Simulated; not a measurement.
**Scatterers in a linear As chain**

Which defect blocks the current most, and in which spin?

Program: an electronic-structure code. Level of theory: DFT PBE, plane waves, PAW; relaxation of a chain's period, in the first sound run; inputs show where later runs differ. Results are calculated unless marked as measured.

## Step 1: Set-up

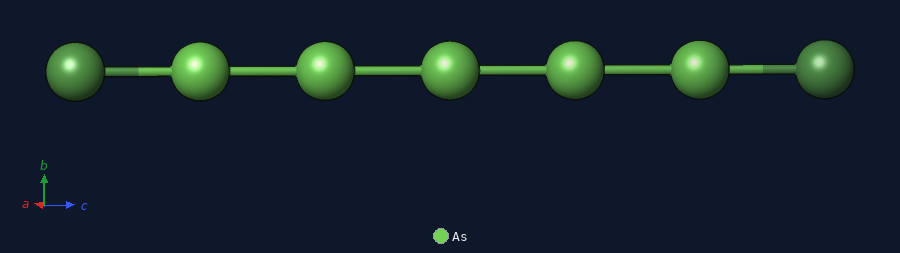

The cell as given, from the side, with the c axis across the page (arsenic green). 1×1×4 cells are drawn. Some periodic images of atoms are drawn too.

The cell holds 1 atom: 1 As. Cell: a = 7.500 Å, b = 7.500 Å, c = 2.213 Å, α = 90.0°, β = 90.0°, γ = 90.0°. Vacuum lies along a and b. The structure's axis is c.

## Step 2: Relaxation of atoms and period

Band widths follow the bond lengths, so the chain is relaxed first. The atoms and the third cell vector are free; the box across stays fixed as vacuum. Moments are seeded so that a magnetic state can form if it lies lower. A Fermi-Dirac smearing is set since the result may be a metal. The pressure printed is a third of the stress's trace over the whole box, vacuum included; only the stress along the axis is relaxed.

input.yaml

```yaml
crystal:
  lattice:
    - [7.5, 0.0, 0.0]
    - [0.0, 7.5, 0.0]
    - [0.0, 0.0, 2.2134]
  atoms:
    - { symbol: As, position: [0.5, 0.5, 0.0], spin: 0.3 }
magnetization:
  spin_polarized: true
kpoints:
  mp_grid: { grid: [1, 1, 37] }
scf:
  occupations: { method: fermi_dirac, width: 0.05 }
hamiltonian:
  xc: pbe
relax:
  cell: { fix: [a, b, alpha, beta, gamma] }
  max_steps: 60
```

Run with:

```sh
$ dft run input.yaml --threads 4 --pin off --max-ram 8192MiB --backend cpu --events-out ev --progress --plain --runs-dir out
```

Numbers of over 12 decimals in the logs are rounded to 6 here.

The log of the run:

```text
Engine: dft, aarch64-unknown-linux-gnu
Pseudopotentials: kind: paw
Pseudopotential: As, paw, valence charge 15, recommended cutoff 420 eV (normal), As.paw
Functional definition: PBE
  parameter kappa = 0.804
  parameter beta = 0.066725
  exchange = pbe_x(kappa = kappa, mu = beta*pi^2/3)
  correlation = pbe_c(beta = beta)
Crystal: 1 atoms, lattice volume = 124.504 Å³
Basis set: ecut = 420 eV, 2463 PW (Γ), exchange–correlation on 108×108×30 points (8 copies of the dense FFT grid, shifted against one another)
Bands: 12, of which v1, the nominal top of the filled ones, is band 8 counted from 1 (7 counted from 0)
Symmetry: 16 space group operations
Space group: P4/mmm (ITA 123), of the structure as read, at distance tolerance 5.0e-5 Å
Magnetic group: BNS 123.339 (UNI 999), of the structure as read, at distance tolerance 5.0e-5 Å
k-points: 19 of 37
Non-local potential: As, projectors of the file, l = 0: 2, l = 1: 2, l = 2: 3, l = 3: 1
PAW form: soft (Blöchl's): semilocal exchange-correlation on the pseudo side does not see the compensation charge
PAW one-centre angular grid: As, 590 points (default); XC on 64 Gauss nodes
Initial density: superposition of atomic densities (neutral atoms: chi_scale 0, normalization atom)
Starting moments: Σ|m| = 0.3 μB on 1 of 1 site
Initial wavefunctions: pseudopotential atomic-orbital guess
Functional: x = pbe(κ = 0.804, μ = 0.219515), c = pbe(β = 0.066725)
iter 1 solved again at ethr=7.43e-4 eV; its pass at ethr=3.10e-3 eV (dr2=1.11e-1 eV) is discarded
SCF iter   1: F=—  HF=-4854.969137 eV  |F-HF|=—  |Δ(HF+E_count)|=         —  Δρ=1.06e-2 (↑1.06e-2 ↓1.04e-2)  dr2=1.14e-1  dr2_m=1.11e-1  M=0.046 μB ∫|m|=0.046 μB  β_m=0.30  ethr=7.43e-4  ⟨swp⟩=1.0  Hψ=3524  notcnv=0
preconditioner: auto → LDOS  [metal: Δε(μ)=0.100 eV  Ē_g=10.072 eV  σ=0.050 eV  W_gap=0.43  n_scr=20 (ndim 8)  ℏωp=6.8 eV  f_vac=0.683  D(μ)=0.82/eV (n_scr^D=4)]
spin=Collinear: LDOS preconditioning applied to the charge; magnetization (m = ρ↑ − ρ↓) channel mixes plain (no charge-response kernel on spin).
SCF iter   2: F=—  HF=-4854.951685 eV  |F-HF|=—  |Δ(HF+E_count)|=   1.75e-2  Δρ=7.44e-3 (↑7.44e-3 ↓7.27e-3)  dr2=5.41e-2  dr2_m=5.49e-2  M=0.039 μB ∫|m|=0.039 μB  β_m=0.30  ethr=7.43e-4  ⟨swp⟩=2.0  Hψ=590  notcnv=0
SCF iter   3: F=—  HF=-4854.935382 eV  |F-HF|=—  |Δ(HF+E_count)|=   1.63e-2  Δρ=4.94e-3 (↑4.94e-3 ↓4.93e-3)  dr2=2.12e-3  dr2_m=2.72e-2  M=0.033 μB ∫|m|=0.033 μB  β_m=0.30  ethr=3.61e-4  ⟨swp⟩=2.7  Hψ=766  notcnv=0
SCF iter   4: F=—  HF=-4854.938156 eV  |F-HF|=—  |Δ(HF+E_count)|=   2.77e-3  Δρ=3.50e-3 (↑3.42e-3 ↓3.50e-3)  dr2=9.09e-4  dr2_m=1.35e-2  M=0.028 μB ∫|m|=0.028 μB  β_m=0.30  ethr=1.41e-5  ⟨swp⟩=2.4  Hψ=714  notcnv=0
SCF iter   5: F=—  HF=-4854.939345 eV  |F-HF|=—  |Δ(HF+E_count)|=   1.19e-3  Δρ=2.48e-3 (↑2.38e-3 ↓2.48e-3)  dr2=3.63e-5  dr2_m=6.72e-3  M=0.024 μB ∫|m|=0.024 μB  β_m=0.30  ethr=6.06e-6  ⟨swp⟩=2.1  Hψ=694  notcnv=0
SCF iter   6: F=—  HF=-4854.939867 eV  |F-HF|=—  |Δ(HF+E_count)|=   5.22e-4  Δρ=1.71e-3 (↑1.71e-3 ↓1.71e-3)  dr2=3.70e-6  dr2_m=3.35e-3  M=0.020 μB ∫|m|=0.020 μB  β_m=0.30  ethr=2.42e-7  ⟨swp⟩=2.0  Hψ=744  notcnv=0
SCF iter   7: F=—  HF=-4854.940149 eV  |F-HF|=—  |Δ(HF+E_count)|=   2.82e-4  Δρ=1.21e-3 (↑1.21e-3 ↓1.21e-3)  dr2=5.31e-7  dr2_m=1.67e-3  M=0.017 μB ∫|m|=0.017 μB  β_m=0.30  ethr=2.47e-8  ⟨swp⟩=2.5  Hψ=749  notcnv=0
Mixer restart at iter 7: flushing history
spin-set hold released at iteration 7 (site moments contracting): the magnetisation degrees of freedom join the quasi-Newton model from the next iteration; the mixer history was flushed
SCF iter   8: F=—  HF=-4854.940299 eV  |F-HF|=—  |Δ(HF+E_count)|=   1.51e-4  Δρ=8.59e-4 (↑8.59e-4 ↓8.57e-4)  dr2=3.33e-7  dr2_m=8.40e-4  M=0.014 μB ∫|m|=0.015 μB  β_m=0.65  ethr=3.54e-9  ⟨swp⟩=2.0  Hψ=651  notcnv=0
SCF iter   9: F=—  HF=-4854.940499 eV  |F-HF|=—  |Δ(HF+E_count)|=   2.00e-4  Δρ=6.27e-5 (↑5.97e-5 ↓6.27e-5)  dr2=2.42e-8  dr2_m=4.26e-6  M=0.006 μB ∫|m|=0.006 μB  β_m=0.82  ethr=2.22e-9  ⟨swp⟩=3.0  Hψ=860  notcnv=0
SCF iter  10: F=—  HF=-4854.940520 eV  |F-HF|=—  |Δ(HF+E_count)|=   2.13e-5  Δρ=3.47e-5 (↑3.44e-5 ↓3.47e-5)  dr2=1.78e-8  dr2_m=1.36e-6  M=0.003 μB ∫|m|=0.003 μB  β_m=0.91  ethr=1.62e-10  ⟨swp⟩=5.0  Hψ=1552  notcnv=0
SCF iter  11: F=—  HF=-4854.940526 eV  |F-HF|=—  |Δ(HF+E_count)|=   5.23e-6  Δρ=9.39e-6 (↑8.78e-6 ↓9.39e-6)  dr2=5.29e-8  dr2_m=8.06e-8  M=0.001 μB ∫|m|=0.001 μB  β_m=0.77  ethr=1.19e-10  ⟨swp⟩=5.0  Hψ=1551  notcnv=0
SCF iter  12: F=—  HF=-4854.940526 eV  |F-HF|=—  |Δ(HF+E_count)|=   9.74e-8  Δρ=2.12e-6 (↑2.12e-6 ↓2.07e-6)  dr2=1.30e-10  dr2_m=4.97e-9  M=0.000 μB ∫|m|=0.000 μB  β_m=0.88  ethr=1.19e-10  ⟨swp⟩=4.2  Hψ=1379  notcnv=0
SCF iter  13: F=-4854.940526 eV  HF=-4854.940526 eV  |F-HF|=1.91e-11  |Δ(HF+E_count)|=   2.17e-8  Δρ=1.11e-7 (↑1.11e-7 ↓8.56e-8)  dr2=1.86e-11  dr2_m=8.22e-12  M=0.000 μB ∫|m|=0.000 μB  ethr=1.00e-12  ⟨swp⟩=3.8  Hψ=1232  notcnv=0
WARN: the starting moments were not kept: the SCF closed with an absolute magnetisation of 6.2e-6 μB, where they sum to 0.3 μB in size (1 site). That is at most 0.1 of that sum. Measured as dr2_m measures the in/out step, that magnetisation stands 5.0e-12 eV from none, at or under the dr2_threshold of 1.0e-7 eV: it is no larger than a step whose dr2_m would equal this threshold. The system may hold no moment; this SC [...]
SCF 1 converged in 13 iterations: F = -4854.940526 eV  dr2 = 1.86e-11
  greatest PAW one-centre occupation: 0.999 electrons in one spin orbital (limit 2), on the As atom at site 0 (counted from 0), in its partial waves of l = 2
relax step   1: F+E_penalty+E_count = -4854.94052579 eV  Δ(F+E_penalty+E_count) = +0.000e0 eV  max|allowed force component| = 0.000e0 eV/Å  Δτ_max = 0.0000 Å  P = +1.864 GPa  Ω = 124.504 Å³  fix = [a, b, alpha, beta, gamma]  reactions: a +0.123, b +0.123 GPa  (13 SCF iters, dr2 threshold 1.00e-7 eV, accepted)
Crystal: 1 atoms, lattice volume = 129.281 Å³
Basis set: ecut = 420 eV, 2527 PW (Γ), exchange–correlation on 108×108×30 points (8 copies of the dense FFT grid, shifted against one another)
Initial density: handed on by an earlier stage of this run
Starting moments: Σ|m| = 0.3 μB on 1 of 1 site; this step starts from the density that it was given
Initial wavefunctions: those handed on with the density
iter 1 solved again at ethr=5.95e-5 eV; its pass at ethr=3.10e-3 eV (dr2=8.92e-3 eV) is discarded
[...]
iter 7 did not close the SCF: its close was put off for a magnetic moment that had not settled (scf_convergence_deferred on its scf_iter line)
SCF iter   7: F=-4855.031716 eV  HF=-4855.031716 eV  |F-HF|=2.82e-11  |Δ(HF+E_count)|=  5.22e-10  Δρ=1.19e-7 (↑1.15e-7 ↓1.19e-7)  dr2=1.54e-12  dr2_m=1.59e-11  M=-0.000 μB ∫|m|=0.000 μB  β_m=0.96  ethr=1.00e-12  ⟨swp⟩=1.0  Hψ=1239  notcnv=0
SCF iter   8: F=-4855.031716 eV  HF=-4855.031716 eV  |F-HF|=0.00e0  |Δ(HF+E_count)|=  6.64e-11  Δρ=8.99e-9 (↑8.99e-9 ↓6.38e-9)  dr2=3.43e-14  dr2_m=6.32e-14  M=-0.000 μB ∫|m|=0.000 μB  ethr=1.00e-12  ⟨swp⟩=1.0  Hψ=1116  notcnv=0
the starting moments were not kept: the SCF closed with an absolute magnetisation of 6.7e-7 μB, where they sum to 0.3 μB in size (1 site). That is at most 0.1 of that sum. Measured as dr2_m measures the in/out step, that magnetisation stands 6.4e-14 eV from none, at or under the dr2_threshold of 1.0e-7 eV: it is no larger than a step whose dr2_m would equal this threshold.
SCF 3 converged in 8 iterations: F = -4855.031716 eV  dr2 = 3.43e-14
relax step   3: F+E_penalty+E_count = -4855.03171625 eV  Δ(F+E_penalty+E_count) = -3.221e-3 eV  max|allowed force component| = 0.000e0 eV/Å  Δτ_max = 0.0000 Å  P = +0.187 GPa  Ω = 130.197 Å³  energy of the carried Pulay correction = -1.198e-4 eV  fix = [a, b, alpha, beta, gamma]  reactions: a +0.127, b +0.127 GPa  (8 SCF iters, dr2 threshold 1.00e-7 eV, accepted)
[...]
relax step   4: F+E_penalty+E_count = -4855.03232557 eV  Δ(F+E_penalty+E_count) = -6.093e-4 eV  max|allowed force component| = 0.000e0 eV/Å  Δτ_max = 0.0000 Å  P = +0.114 GPa  Ω = 130.710 Å³  energy of the carried Pulay correction = -1.303e-4 eV  fix = [a, b, alpha, beta, gamma]  reactions: a +0.127, b +0.127 GPa  (7 SCF iters, dr2 threshold 1.00e-7 eV, accepted)
[...]
relax step   5: F+E_penalty+E_count = -4855.03238193 eV  Δ(F+E_penalty+E_count) = -5.636e-5 eV  max|allowed force component| = 0.000e0 eV/Å  Δτ_max = 0.0000 Å  P = +0.090 GPa  Ω = 130.897 Å³  energy of the carried Pulay correction = -1.341e-4 eV  fix = [a, b, alpha, beta, gamma]  reactions: a +0.127, b +0.127 GPa  (7 SCF iters, dr2 threshold 1.88e-8 eV, accepted)
Basis set: ecut = 420 eV, 2527 PW (Γ), exchange–correlation on 108×108×32 points (8 copies of the dense FFT grid, shifted against one another)
Initial wavefunctions: pseudopotential atomic-orbital guess (no wavefunctions were taken with the density)
iter 1 solved again at ethr=4.60e-7 eV; its pass at ethr=3.10e-3 eV (dr2=6.90e-5 eV) is discarded
SCF iter   1: F=—  HF=-4855.032550 eV  |F-HF|=—  |Δ(HF+E_count)|=         —  Δρ=1.33e-5 (↑1.33e-5 ↓1.33e-5)  dr2=9.17e-8  dr2_m=8.35e-13  M=-0.000 μB ∫|m|=0.000 μB  β_m=0.30  ethr=4.60e-7  ⟨swp⟩=2.8  Hψ=3872  notcnv=0
eigensolver tolerance schedule: the retry pair's looser diagonalisation over-reported the residual by 751.72 of it (diagonalisation noise at 0.13 of the residual, at the tolerance the schedule requests for it); recorded, not acted on — ethr = c·dr2/N_el stays at c = 1.0e-1
preconditioner: auto → Resta (q_TF=auto, 1.901 Å⁻¹)  ε∞=1.4  [insulator: Δε(μ)=0.390 eV  Ē_g=10.931 eV  σ=0.050 eV  W_gap=0.74  n_scr=20 (ndim 8)  ℏωp=7.3 eV  f_vac=0.697  D(μ)=1.22/eV (n_scr^D=8)  ε∞_Penn≈1.4  vacuum switching on, ρ_ref=8.7e-3 e/Å³]
spin=Collinear: Resta preconditioning applied to the charge; magnetization (m = ρ↑ − ρ↓) channel mixes plain (no charge-response kernel on spin).
SCF iter   2: F=—  HF=-4855.032567 eV  |F-HF|=—  |Δ(HF+E_count)|=   1.71e-5  Δρ=9.59e-6 (↑9.58e-6 ↓9.59e-6)  dr2=5.92e-8  dr2_m=6.02e-13  M=-0.000 μB ∫|m|=0.000 μB  β_m=0.49  ethr=6.11e-10  ⟨swp⟩=2.3  Hψ=764  notcnv=0
SCF iter   3: F=—  HF=-4855.032581 eV  |F-HF|=—  |Δ(HF+E_count)|=   1.41e-5  Δρ=2.74e-6 (↑2.73e-6 ↓2.74e-6)  dr2=6.31e-9  dr2_m=2.37e-13  M=-0.000 μB ∫|m|=0.000 μB  β_m=0.54  ethr=3.94e-10  ⟨swp⟩=2.0  Hψ=746  notcnv=0
SCF iter   4: F=—  HF=-4855.032582 eV  |F-HF|=—  |Δ(HF+E_count)|=   4.64e-7  Δρ=5.69e-7 (↑5.64e-7 ↓5.69e-7)  dr2=4.27e-10  dr2_m=1.02e-13  M=-0.000 μB ∫|m|=0.000 μB  β_m=0.65  ethr=4.20e-11  ⟨swp⟩=2.0  Hψ=560  notcnv=0
SCF iter   5: F=-4855.032582 eV  HF=-4855.032582 eV  |F-HF|=1.08e-10  |Δ(HF+E_count)|=   4.97e-7  Δρ=4.28e-8 (↑3.95e-8 ↓4.28e-8)  dr2=3.98e-12  dr2_m=3.30e-14  M=-0.000 μB ∫|m|=0.000 μB  ethr=1.00e-12  ⟨swp⟩=4.2  Hψ=2022  notcnv=0
the starting moments were not kept: the SCF closed with an absolute magnetisation of 5.3e-7 μB, where they sum to 0.3 μB in size (1 site). That is at most 0.1 of that sum. Measured as dr2_m measures the in/out step, that magnetisation stands 4.0e-14 eV from none, at or under the dr2_threshold of 1.0e-11 eV: it is no larger than a step whose dr2_m would equal this threshold.
SCF 6 converged in 5 iterations: F = -4855.032582 eV  dr2 = 3.98e-12
relax step   6: F+E_penalty+E_count = -4855.03258230 eV  Δ(F+E_penalty+E_count) = -2.004e-4 eV  max|allowed force component| = 0.000e0 eV/Å  Δτ_max = 0.0000 Å  P = +0.093 GPa  Ω = 130.897 Å³  fix = [a, b, alpha, beta, gamma]  reactions: a +0.128, b +0.128 GPa  stress off target by 2.24e-2 GPa on what of the cell is left free  SCF on the basis re-selected at this cell (its energy is not comparable with the rows above)  (5 SCF iters)
basis re-selected at this cell: Δ(F+E_penalty+E_count) = -2.004e-4 eV, ΔP = +0.002 GPa vs the last step (what re-selecting the basis moved, of the pressure what is left beyond the Pulay correction that the steps carried, after the strain that the cell walked since its last selection, with what the two solves' SCF thresholds leave and, on support functions, any second-order correction that the steps lacked; it is no measure of the basis error at this ecutwfc). The dense FFT grid was sized anew with the basis: this SCF ran on 54×54×16 points, the steps before it on 54×54×15, so part of this shift can come from that change (see relax.cell in the input reference). [rest of the remark cut]
SCF converged after 5 iterations
Magnetization: -0.0000 μB (7.5000 up, 7.5000 down)
Absolute magnetization: 0.0000 μB (∫|ρ↑−ρ↓|, with the PAW one-centre terms)
Spin contamination: 0.0000 ħ² per cell (⟨S²⟩ above its minimum at these occupations)
Per-site moments (μB) at R_I (Å): [(-2.2400374261382243e-7, 0.959913)]
Free energy (F): -4855.032582 eV
Harris-Foulkes:  -4855.032582 eV  (|F-HF|=1.08e-10)
Internal energy: -4855.023358 eV  (E = F + TS)
E sigma→0 (E₀):  -4855.027970 eV
Entropy (-TS):   -0.009224 eV (-9.224 meV/atom)
Fermi energy:    -2.631539 eV
--- Per-component energies (eV) ---
  E_band       = -421.612843
  E_kinetic    = 101.106998
  E_local      = -4024.838926  (includes V_loc(G=0)·N_el)
  E_nonlocal   = -670.856736
  E_hartree    = 2008.464389
  E_xc         = -77.806159
  E_vxc        = -77.182128  (∫ρ·V_xc dr)
  E_paw        = -1834.435654  (= ΣΔE_a)
  E_vpaw       = 233.229109  (= ΣTr[D̂ρ^β])
  E_aug_tail   = 0.000009  (compensation charges beyond the density's cutoff)
  E_ewald      = -356.657278
  E_smearing   = -0.009224  (= −TS)
  E_closure    = 0.000000  (closes the sum)
  Σ components = -4855.032582   (vs F -4855.032582, Δ=0.00e0)
--- Forces (eV/Å), atoms counted from 1 ---
  atom   1  As     0.00000000     0.00000000     0.00000000
  max |Σ_I F_I| component: 1.58e-30 eV/Å
--- Stress (GPa, compression-positive) ---
        0.127698       0.000000       0.000000
        0.000000       0.127698       0.000000
        0.000000       0.000000       0.022364
  P = ⅓ Tr σ = 0.0926 GPa (0.926 kbar)
--- Relaxed structure (5 steps of the walk, 5 accepted, 1 SCFs on fresh bases) ---
  F+E_penalty+E_count = -4855.03258230 eV   max|allowed force component| = 0.000e0 eV/Å   (the final SCF, on the basis selected at the relaxed cell)
  cell:  # Å, volume = 130.8972 Å³
    - [7.5, 0.0, 0.0]
    - [0.0, 7.5, 0.0]
    - [0.0, 0.0, 2.327062]
  atoms:
    - { symbol: As, position: [0.5, 0.5, 0.0] }
```

It took 5.6 s on 4 threads of Arm Neoverse V2, shared host; peak memory 0.39 GiB.

Relaxation path:

| step | energy less that of the first step (eV) | largest force component (eV/Å) | pressure (GPa) | volume (Å³) |
| --- | --- | --- | --- | --- |
| 1 | 0.0000 | 0.0000 | 1.86 | 124.50 |
| 2 | -0.0880 | 0.0000 | 0.37 | 129.28 |
| 3 | -0.0912 | 0.0000 | 0.19 | 130.20 |
| 4 | -0.0918 | 0.0000 | 0.11 | 130.71 |
| 5 | -0.0919 | 0.0000 | 0.09 | 130.90 |
| 6* | -0.0921 | 0.0000 | 0.09 | 130.90 |

Relaxation steps marked * repeat the geometry before them on a plane-wave basis chosen anew for their cell, so energy and pressure can jump there.

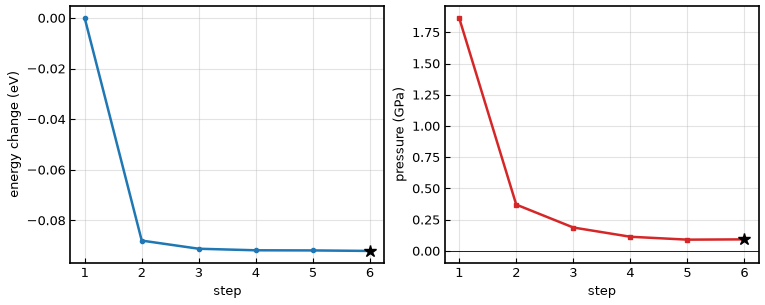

Energy and pressure along the relaxation. Stars mark steps on a basis chosen anew.

| cell as run | before | after | change |
| --- | --- | --- | --- |
| c (Å) | 2.213 | 2.327 | +5.1 % |

Final coordinates:

```xyz
1
Lattice="7.5000 0.0000 0.0000 0.0000 7.5000 0.0000 0.0000 0.0000 2.3271" Properties=species:S:1:pos:R:3
As    3.7500    3.7500    0.0000
```

This step gave:

```
energy at zero smearing    : -4855.0280 eV
cell length along the wire : 2.327 Å
```

The cell's length comes to 2.327 Å with no moment.

(Part 1 of 5 ends here.)

[Logs are printed without paths, hosts, clocks, repeated set-up lines and the standing remarks that a program may print on its own settings, such as how far it seeks lower states.]

[Hosts, paths, dates, database ids (printed as entryN), source tags and the programs' standing remarks are cut or masked in the printed files.]
